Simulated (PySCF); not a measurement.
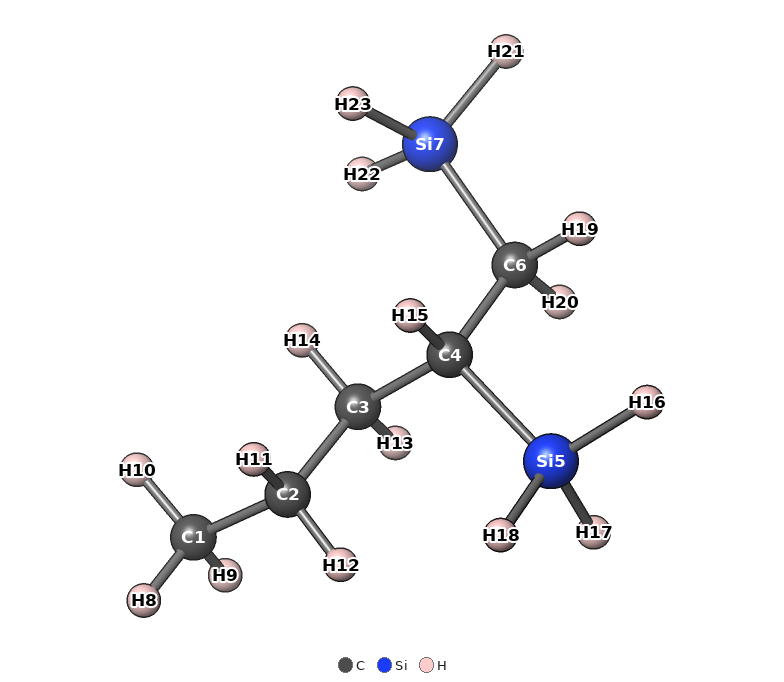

The geometry was computed by an optimisation with PBE0-D3(BJ)/def2-SVP. No frequency run is at hand to confirm it as a minimum. Method: GIAO PBE0/pcSseg-1 NMR shielding, non-relativistic, gas phase (PySCF 2.14.0), and the same with a continuum solvent (IEF-PCM, Bondi radii x 1.2, gas-phase geometry).

How do dipole (D), HOMO–LUMO gap (eV), σ(H15) (ppm), σ(H20) (ppm), σ(H19) (ppm) change in acetonitrile (ε = 35.7), dimethylsulfoxide (ε = 46.8)?

```csv
medium,dipole (D),HOMO–LUMO gap (eV),σ(H15) (ppm),σ(H20) (ppm),σ(H19) (ppm)
gas phase,0.41,8.51,30.51,30.62,30.33
acetonitrile,0.40,8.51,30.31,30.45,30.20
dimethylsulfoxide,0.40,8.51,30.31,30.44,30.20
```

Timing: 3 timed runs behind this (PBE0/pcSseg-1 NMR shielding; inputs of 23 atoms) took 2 to 2.2 min of wall time each, on one thread of Intel Xeon at 2.5 GHz. The hosts were shared with other jobs, which can slow a run.
